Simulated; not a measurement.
# Ir3Ru2: a trial structure relaxed, part 3 of 3

Where does this trial cell of Ir3Ru2 go when cell and atoms are let free, and does the end survive a random kick?

DFT PBE, scalar-relativistic, plane waves, PAW. The steps go on from the part before.

## 8. Random kick, then relaxation

Atoms are moved at random (σ = 0.1 Å a coordinate) and the cell is strained at random (σ = 1.5 % a component).

File input.yaml:

```yaml
crystal:
  lattice:
    - [2.7226493263, -0.0126762733, 0.0063789383]
    - [-1.3723026379, 2.3857409683, 0.0477886423]
    - [0.0510025886, 0.4706487713, 21.709402957]
  atoms:
    - { symbol: Ru, position: [0.3701589293, 0.6645081242, 0.9030800112] }
    - { symbol: Ru, position: [0.3151302121, 0.6662280572, 0.1025598874] }
    - { symbol: Ru, position: [0.6622390898, 0.293014272, 0.1942862227] }
    - { symbol: Ru, position: [0.6921865546, 0.3428867581, 0.8054152995] }
    - { symbol: Ir, position: [0.3164848685, 0.7351832796, 0.299721573] }
    - { symbol: Ir, position: [0.3235039247, 0.5913155481, 0.4918817962] }
    - { symbol: Ir, position: [0.414273852, 0.701419049, 0.7067311092] }
    - { symbol: Ir, position: [0.6305446073, 0.3298157584, -0.0011168175] }
    - { symbol: Ir, position: [0.6499129965, 0.3322296026, 0.4010061051] }
    - { symbol: Ir, position: [0.6255649653, 0.3433995509, 0.5964348133] }
basis:
  ecutwfc: 420
kpoints:
  mp_grid: { grid: [12, 12, 1] }
hamiltonian:
  xc: pbe
scf:
  occupations: { method: gaussian, width: 0.2 }
  lower_state_search: "off"
output:
  forces: true
  stress: true
  eigenvalues: true
relax:
  adjacent_minimum: "off"
  f_tol: 0.025
  max_steps: 60
  cell: { stress_tol: 0.25 }
```

Command:

```console
> dft run input.yaml --threads 4 --pin off --max-ram 8192MiB --backend cpu --events-out ev --progress --plain --runs-dir out
```

Log:

```text
Warning: RAYON_NUM_THREADS=4 ignored (pool sized by the plan → 4); use --threads N
Engine: dft, aarch64-unknown-linux-gnu
Pseudopotentials: kind: paw
Pseudopotential: Ru, paw, valence charge 16, recommended cutoff 420 eV (normal), Ru.paw
Pseudopotential: Ir, paw, valence charge 17, recommended cutoff 420 eV (normal), Ir.paw
Functional definition: PBE
  parameter kappa = 0.804
  parameter beta = 0.06672455060314922
  exchange = pbe_x(kappa = kappa, mu = beta*pi^2/3)
  correlation = pbe_c(beta = beta)
Crystal: 10 atoms, lattice volume = 140.570 Å³
Basis set: ecut = 420 eV, 2761 PW (Γ), exchange–correlation on 40×40×300 points (8 copies of the dense FFT grid, shifted against one another)
Bands: 100, of which v1, the nominal top of the filled ones, is band 83 counted from 1 (82 counted from 0)
Symmetry: 1 space group operations
Space group: P1 (ITA 1), of the structure as read, at distance tolerance 5.2e-5 Å
k-points: 74 of 144 (time reversal used)
Non-local potential: Ru, projectors of the file, l = 0: 3, l = 1: 2, l = 2: 2, l = 3: 1
Non-local potential: Ir, projectors of the file, l = 0: 3, l = 1: 2, l = 2: 2, l = 3: 1
PAW form: soft (Blöchl's): semilocal exchange-correlation on the pseudo side does not see the compensation charge
PAW one-centre angular grid: Ru, 590 points (default); XC on 64 Gauss nodes
PAW one-centre angular grid: Ir, 590 points (default); XC on 64 Gauss nodes
Initial density: superposition of atomic densities (neutral atoms: chi_scale 0, normalization atom), corrected by the library's trained network
Initial wavefunctions: pseudopotential atomic-orbital guess
Functional: x = pbe(κ = 0.804, μ = 0.2195149727645171), c = pbe(β = 0.06672455060314922)
SCF iter   1: F=—  HF=-95125.389364 eV  |F-HF|=—  |Δ(HF+E_count)|=         —  Δρ=1.79e-2  dr2=3.96e0  ethr=1.77e-3  ⟨swp⟩=4.9  Hψ=22163  notcnv=0
preconditioner: auto → Kerker (q_TF=auto, 2.805 Å⁻¹)  [metal: Δε(μ)=0.008 eV  Ē_g=6.121 eV  σ=0.200 eV  W_gap=0.02  n_scr=56 (ndim 8)  ℏωp=29.0 eV  f_vac=0.000  D(μ)=9.87/eV (n_scr^D=122)]
SCF iter   2: F=—  HF=-95125.351897 eV  |F-HF|=—  |Δ(HF+E_count)|=   3.75e-2  Δρ=9.43e-3  dr2=1.37e0  ethr=1.77e-3  ⟨swp⟩=1.0  Hψ=8510  notcnv=0
SCF iter   3: F=—  HF=-95125.331875 eV  |F-HF|=—  |Δ(HF+E_count)|=   2.00e-2  Δρ=1.40e-3  dr2=3.27e-2  ethr=8.26e-4  ⟨swp⟩=1.0  Hψ=7050  notcnv=0
SCF iter   4: F=—  HF=-95125.330149 eV  |F-HF|=—  |Δ(HF+E_count)|=   1.73e-3  Δρ=4.26e-4  dr2=5.27e-3  ethr=1.97e-5  ⟨swp⟩=1.1  Hψ=7057  notcnv=0
SCF iter   5: F=—  HF=-95125.330059 eV  |F-HF|=—  |Δ(HF+E_count)|=   8.94e-5  Δρ=1.50e-4  dr2=6.29e-5  ethr=3.18e-6  ⟨swp⟩=1.0  Hψ=7050  notcnv=0
SCF iter   6: F=—  HF=-95125.330027 eV  |F-HF|=—  |Δ(HF+E_count)|=   3.29e-5  Δρ=3.23e-5  dr2=4.61e-6  ethr=3.79e-8  ⟨swp⟩=2.2  Hψ=11119  notcnv=0
SCF iter   7: F=—  HF=-95125.330026 eV  |F-HF|=—  |Δ(HF+E_count)|=   1.84e-7  Δρ=8.27e-6  dr2=6.79e-7  ethr=2.78e-9  ⟨swp⟩=1.2  Hψ=7065  notcnv=0
SCF iter   8: F=-95125.330026 eV  HF=-95125.330026 eV  |F-HF|=8.22e-8  |Δ(HF+E_count)|=   2.52e-8  Δρ=2.37e-6  dr2=8.60e-8  ethr=6.02e-11  ⟨swp⟩=7.4  Hψ=29324  notcnv=0
SCF 1 converged in 8 iterations: F = -95125.330026 eV  dr2 = 8.60e-8
relax step   1: F+E_penalty+E_count = -95125.33002633 eV  Δ(F+E_penalty+E_count) = +0.000e0 eV  max|allowed force component| = 3.457e0 eV/Å  Δτ_max = 0.0000 Å  P = +9.734 GPa  Ω = 140.570 Å³  (8 SCF iters, dr2 threshold 1.00e-7 eV, accepted)
[... 15 lines left out ...]
relax step   2: F+E_penalty+E_count = -95126.48385932 eV  Δ(F+E_penalty+E_count) = -1.154e0 eV  max|allowed force component| = 3.749e-1 eV/Å  Δτ_max = 0.1974 Å  P = -5.456 GPa  Ω = 145.053 Å³  energy of the carried Pulay correction = -2.272e-3 eV  (8 SCF iters, dr2 threshold 1.00e-6 eV, accepted)
[... 12 lines left out ...]
relax step   3: F+E_penalty+E_count = -95126.61523446 eV  Δ(F+E_penalty+E_count) = -1.314e-1 eV  max|allowed force component| = 1.088e-1 eV/Å  Δτ_max = 0.1073 Å  P = +1.605 GPa  Ω = 141.773 Å³  energy of the carried Pulay correction = -6.167e-4 eV  (7 SCF iters, dr2 threshold 1.00e-6 eV, accepted)
[... 11 lines left out ...]
relax step   4: F+E_penalty+E_count = -95126.62085016 eV  Δ(F+E_penalty+E_count) = -5.616e-3 eV  max|allowed force component| = 6.066e-3 eV/Å  Δτ_max = 0.0086 Å  P = -0.002 GPa  Ω = 142.438 Å³  energy of the carried Pulay correction = -9.555e-4 eV  (6 SCF iters, dr2 threshold 1.00e-6 eV, accepted)
[... 12 lines left out ...]
relax step   5: F+E_penalty+E_count = -95126.62147315 eV  Δ(F+E_penalty+E_count) = -6.230e-4 eV  max|allowed force component| = 6.088e-3 eV/Å  Δτ_max = 0.0000 Å  P = -0.013 GPa  Ω = 142.438 Å³  stress off target by 8.49e-2 GPa  SCF on the basis re-selected at this cell (its energy is not comparable with the rows above)  (6 SCF iters)
basis re-selected at this cell: Δ(F+E_penalty+E_count) = -6.230e-4 eV, ΔP = -0.011 GPa vs the last step (what re-selecting the basis moved, of the pressure what is left beyond the Pulay correction that the steps carried, after the strain that the cell walked since its last selection, with what the two solves' SCF thresholds leave and, on support functions, any second-order correction that the steps lacked; it is no measure of the basis error at this ecutwfc). This SCF's stress stands 8.49e-2 GPa from its target on what of the cell is left free (relax.cell.stress_tol is 2.50e-1 GPa) and its largest allowed force component is 6.09e-3 eV/Å (relax.f_tol is 2.50e-2 eV/Å): within both
SCF converged after 6 iterations
Free energy (F): -95126.621473 eV
Harris-Foulkes:  -95126.621473 eV  (|F-HF|=1.46e-10)
Internal energy: -95126.415607 eV  (E = F + TS)
E sigma→0 (E₀):  -95126.518540 eV
Entropy (-TS):   -0.205867 eV (-20.587 meV/atom)
Fermi energy:    24.354009 eV
--- Per-component energies (eV) ---
  E_band       = -810.924842
  E_kinetic    = 5788.269537
  E_local      = -11680.113966  (includes V_loc(G=0)·N_el)
  E_nonlocal   = 1807.015987
  E_hartree    = 4152.942552
  E_xc         = -2368.512813
  E_vxc        = -2755.518391  (∫ρ·V_xc dr)
  E_paw        = -69182.435763  (= ΣΔE_a)
  E_vpaw       = -2276.462793  (= ΣTr[D̂ρ^β])
  E_aug_tail   = -0.000359  (compensation charges beyond the density's cutoff)
  E_ewald      = -23643.580782
  E_smearing   = -0.205867  (= −TS)
  E_closure    = 0.000000  (closes the sum)
  Σ components = -95126.621473   (vs F -95126.621473, Δ=0.00e0)
--- Forces (eV/Å), atoms counted from 1 ---
  atom   1  Ru     0.00081360     0.00131269     0.00179560
  atom   2  Ru    -0.00185775    -0.00103774    -0.00131159
  atom   3  Ru     0.00162988     0.00004108     0.00173043
  atom   4  Ru    -0.00079300    -0.00134460    -0.00401498
  atom   5  Ir     0.00081760     0.00192526    -0.00398906
  atom   6  Ir    -0.00096735    -0.00128347     0.00233797
  atom   7  Ir     0.00279902     0.00221661     0.00608808
  atom   8  Ir    -0.00046082    -0.00215267     0.00063385
  atom   9  Ir     0.00051827    -0.00055315    -0.00395559
  atom  10  Ir    -0.00249995     0.00087559     0.00068529
  max |Σ_I F_I| component: 4.94e-7 eV/Å
--- Stress (GPa, compression-positive) ---
       -0.080194      -0.003205       0.021714
       -0.003205       0.003230       0.028027
        0.021714       0.028027       0.036984
  P = ⅓ Tr σ = -0.0133 GPa (-0.133 kbar)
--- Band table (eV; the first three rows and the last of 74) ---
  k-point 0: bands = ["-68.5360", "-68.5111", "-68.5096", "-68.4665", "-68.4609", "-68.4084", "-48.9600", "-48.9599", "-48.8266", "-48.8263", "-25.7124", "-25.5777", "-25.4353", "-25.3189", "-25.2303", "-25.1356", "-25.1354", "-25.1023", "-25.1020", "-25.0989", "-25.0938", "-25.0935", "-25.0484", "-25.0482", "-25.0357", "-25.0355", "-24.9928", "-24.9926", "-19.2539", "-19.2446", "-18.6421", "-18.6303", "-18.5494", "-18.5493", "-18.5492", "-18.5491", "-18.4314", "-18.4311", "-18.4310", "-18.4307", "13.6808", "14.4095", "15.0199", "15.4216", "16.1323", "16.4158", "17.3138", "17.4483", "17.8971", "18.1629", "20.1743", "20.2482", "20.4813", "20.5346", "20.5383", "20.5467", "20.5504", "20.6386", "20.6424", "20.8282", "20.8286", "20.8318", "20.8321", "20.9351", "21.0430", "21.1087", "21.1124", "21.2820", "21.2851", "21.4726", "21.4758", "21.5418", "21.6593", "21.7746", "21.7773", "21.9803", "21.9832", "22.2715", "22.2732", "22.7941", "22.8072", "22.8100", "22.8451", "22.8468", "23.2969", "23.7145", "23.7168", "23.8075", "23.8086", "24.4910", "24.4927", "24.5039", "24.5052", "24.6114", "24.7462", "24.7471", "25.1105", "25.1115", "25.1359", "25.1362"]
[... 3 lines left out ...]
--- Relaxed structure (4 steps of the walk, 4 accepted, 1 SCFs on fresh bases) ---
  F+E_penalty+E_count = -95126.62147315 eV   max|allowed force component| = 6.088e-3 eV/Å   (the final SCF, on the basis selected at the relaxed cell)
  cell:  # Å, volume = 142.4381 Å³
    - [2.7405849634421466, 2.590611021264361e-5, -0.00028894534483202283]
    - [-1.3702766827290693, 2.372918370427595, -0.00020832604188761317]
    - [-0.0022916065984927014, -0.003120323082320353, 21.902700683368245]
  atoms:
    - { symbol: Ru, position: [0.33321182354148227, 0.6666336065216873, 0.8995170822302369] }
    - { symbol: Ru, position: [0.33351418154526247, 0.6669491856473304, 0.10048221348332338] }
    - { symbol: Ru, position: [0.6667183893702411, 0.33355900123535837, 0.1959887284802694] }
    - { symbol: Ru, position: [0.6664777167526005, 0.3331811995969214, 0.8040164298013357] }
    - { symbol: Ir, position: [0.3333419554865627, 0.6667436962265479, 0.295041964433373] }
    - { symbol: Ir, position: [0.3335181440037405, 0.666635750838705, 0.4999948309209996] }
    - { symbol: Ir, position: [0.33291513074233714, 0.6662212511086069, 0.7049551857891085] }
    - { symbol: Ir, position: [0.6668091741702027, 0.3336290093731334, -2.1524683202268528e-6] }
    - { symbol: Ir, position: [0.6667680299732153, 0.33342308992782976, 0.3978210752397063] }
    - { symbol: Ir, position: [0.6667254545143549, 0.33302420962388013, 0.6021846421899673] }
```

Run time: 2.1 min. Hardware: 4 threads of Arm Neoverse V2, shared host; peak memory 1.1 GiB.

Step by step:

```
step  E - E(step 1) (eV/cell)  largest force component (eV/Å)  pressure (GPa)  volume (Å³)
   1                   0.0000                          3.4572            9.73       140.57
   2                  -1.1538                          0.3749           -5.46       145.05
   3                  -1.2852                          0.1088            1.60       141.77
   4                  -1.2908                          0.0061            0.00       142.44
   5                  -1.2914                          0.0061           -0.01       142.44
```

Step 1 is the start. Step 5 repeats the geometry before it on a plane-wave basis chosen anew for that cell, so its energy need not be comparable with the rows above.

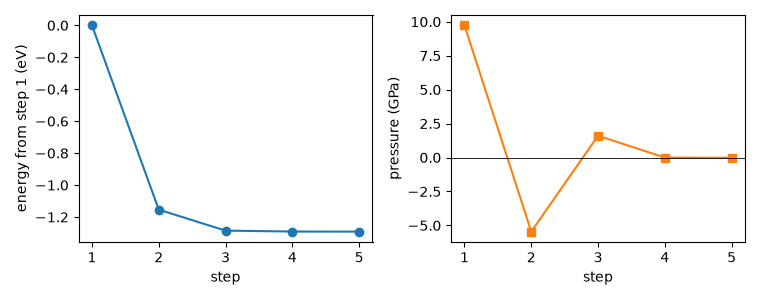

Energy and pressure along the relaxation.

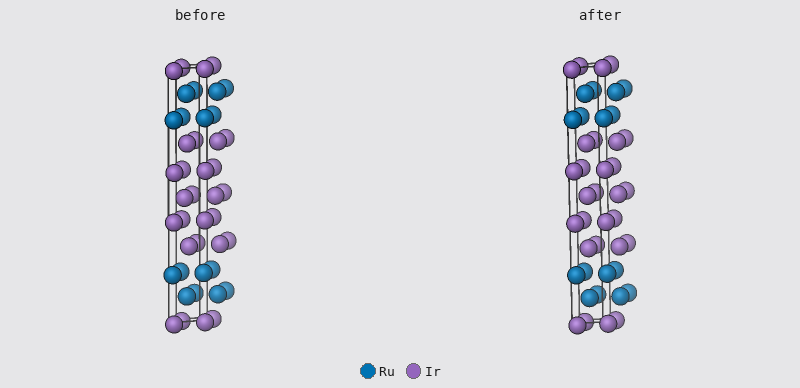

Before and after, at one scale.

|  | before | after | change |
| --- | --- | --- | --- |
| a (Å) | 2.723 | 2.741 | +0.7 % |
| b (Å) | 2.753 | 2.740 | -0.5 % |
| c (Å) | 21.715 | 21.903 | +0.9 % |
| α (°) | 88.00 | 90.01 | +2.3 % |
| β (°) | 89.74 | 90.01 | +0.3 % |
| γ (°) | 120.17 | 120.00 | -0.1 % |
| volume (Å³/atom) | 14.06 | 14.24 | +1.3 % |
| shortest distance (Å) | 2.431 | 2.622 | +7.8 % |
| space group (0.01 Å) | P1 | P-6m2 | changed |

Against the unmoved cell on the same mesh the energy changed by -0.1 meV/atom and the volume by +0.1 %. At a tolerance of 0.1 Å, which suits this loose relaxation, its space group is P-6m2.

## 9. Summary of results

This closing draws on all 3 parts. Changes of volume or cell count from the first structure of part 1.

| quantity | value |
| --- | --- |
| symmetry at the end (tolerance 0.05 Å) | space group P-6m2 (No. 187) |
| conventional cell | a = 2.739 Å, b = 2.739 Å, c = 21.902 Å, α = 90.00°, β = 90.00°, γ = 120.00° |
| volume | 14.23 Å³/atom |
| energy over the elements | +0.01 eV/atom |
| gap on the mesh | none (metal) |

In words: The space group P-6m2 (No. 187) is kept, and the volume per atom grows by 2.6 % from the first guess. The formation energy of this structure is too near zero to say whether it is bound against the elements. The kicked cell came back to the same energy, so the end is stable against the distortions that fit this cell and this draw; modes that don't fit the cell aren't tested. Spin-orbit coupling is left out for Ir. Other magnetic orders were not searched.
